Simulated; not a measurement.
## Electronic structure of CH6LiSbSi in real space

```yaml
atoms:
  - { symbol: C, position_ang: [-2.7922, -0.6484, -0.2550] }
  - { symbol: Li, position_ang: [-1.9666, 0.9733, -1.1106] }
  - { symbol: Sb, position_ang: [0.1273, 1.3701, 0.8400] }
  - { symbol: Si, position_ang: [-1.7746, -0.4799, 1.2399] }
  - { symbol: H, position_ang: [-2.5302, -1.5517, -0.8318] }
  - { symbol: H, position_ang: [-3.8668, -0.6587, -0.0134] }
  - { symbol: H, position_ang: [-0.9023, -1.5998, 1.7381] }
  - { symbol: H, position_ang: [-2.4595, 0.1261, 2.4294] }
  - { symbol: H, position_ang: [-1.0499, 2.4439, 0.1218] }
  - { symbol: H, position_ang: [0.4130, 0.7502, -0.7573] }
```

Geometry: PBE0-D3(BJ)/def2-SVP; core potentials replace the inner electrons of Sb.

Theory: isolated molecule in a Gaussian basis; Kohn-Sham density functional theory, functional PBE0.

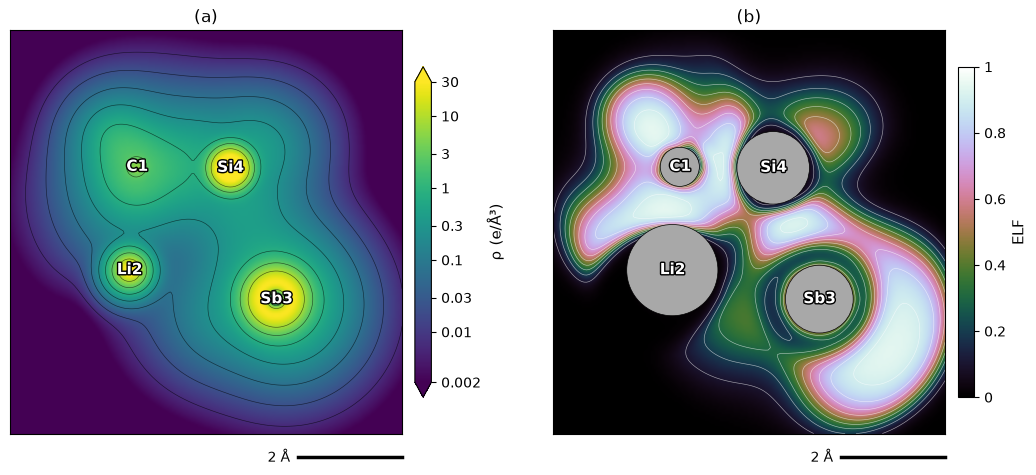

Figure 1. (a) electron density; (b) electron localisation function on the plane of atoms Li2, Si4 and Sb3. Grey discs cover the atomic cores in the ELF map.

What do the fields say about this system?

Answer. The section cuts through C, Li, Sb and Si sites.
C–Si (1.82 Å): ρ at the midpoint is about 1 e/Å³; the ELF peaks at about 0.90 between the atoms (a covalent bond).
C–Li (2.01 Å): ρ at the midpoint is about 0.45 e/Å³; the ELF peaks at about 0.95 in the valence shell of C, 0.8 Å from its nucleus, and is about 0.90 at the midpoint.
Si–Sb (2.68 Å): the density is about 0.46 e/Å³ at the midpoint; the ELF peaks at about 0.90 between the atoms: a shared electron pair.
Li–Si (2.77 Å): the density is about 0.25 e/Å³ at the midpoint; the ELF peaks at about 0.70 in the valence shell of Si, 1.1 Å from its nucleus, and is about 0.60 at the midpoint.

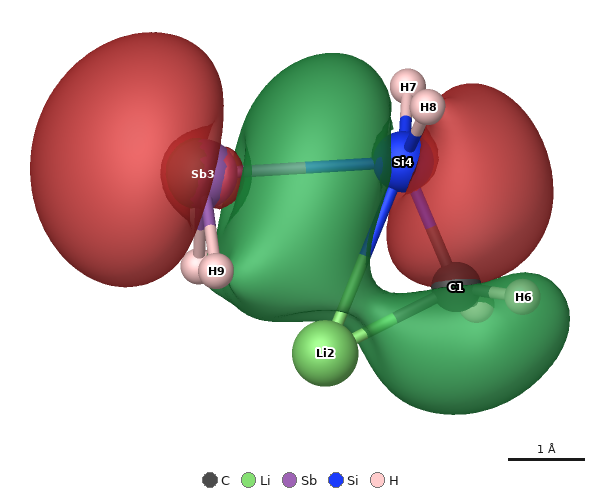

Figure 2. The HOMO−1 at ±0.06 Å⁻³ᐟ² (green and red are the two phases), seen across its widest extent.

Describe this orbital and give its energy.

Answer. Its weight (Hirshfeld) is mainly on Sb3 (about 45 %), Si4 (about 25 %) and C1 (about 20 %). Its energy is −7.04 eV.

Cost: the run behind this (10 atoms in its input) took 6.9 s of wall time on 2 threads of Arm Neoverse V2. The command was `dft run input.yaml --threads 2 --pin off --max-ram 4350MiB --events-out events.jsonl --progress --plain --runs-dir runs`. The host was shared, and the program was a development build.
